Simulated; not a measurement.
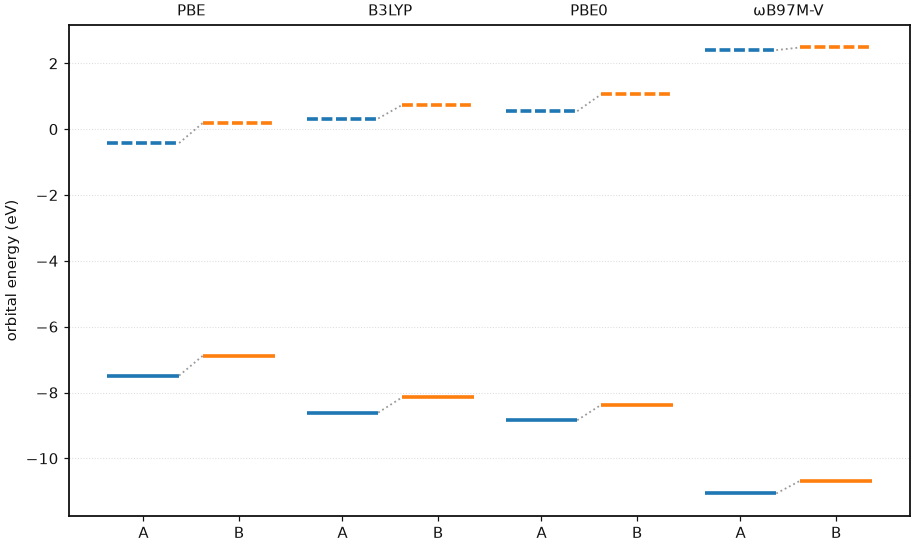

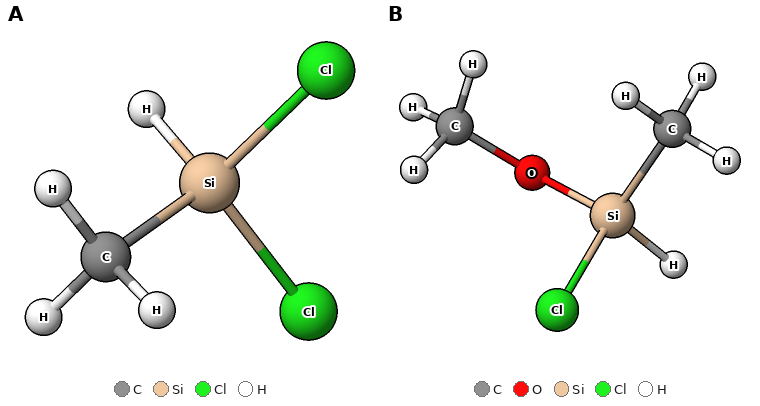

One change: A, CH₄Cl₂Si (SMILES C[SiH](Cl)Cl), becomes B, C₂H₇ClOSi (SMILES CO[Si@@H](C)Cl). Cl on Si is replaced by CH₃O (bound through O). HOMO (solid) and LUMO (dashed) computed in def2-TZVPP at PBE0-D4/def2-TZVP geometries, both minima by their frequencies, gas phase. Empty levels above zero depend strongly on the basis.

> What does the change do to HOMO and LUMO?

PBE: the HOMO rises by 0.61 eV, the LUMO rises by 0.62 eV, and the separation goes from 7.06 to 7.07 eV. B3LYP: the HOMO rises by 0.46 eV, the LUMO rises by 0.41 eV, and the separation goes from 8.93 to 8.88 eV. PBE0: the HOMO rises by 0.47 eV, the LUMO rises by 0.51 eV, and the separation goes from 9.39 to 9.43 eV. ωB97M-V: the HOMO rises by 0.39 eV, the LUMO rises by 0.08 eV, and the separation goes from 13.47 to 13.16 eV.

> Do the functionals agree on the effect?

They agree on the direction for both levels; the HOMO shift lies between 0.39 and 0.61 eV and the LUMO shift between 0.08 and 0.62 eV, while the separations themselves differ by up to 6.4 eV between functionals.

Caveats: one conformer of each flexible molecule.
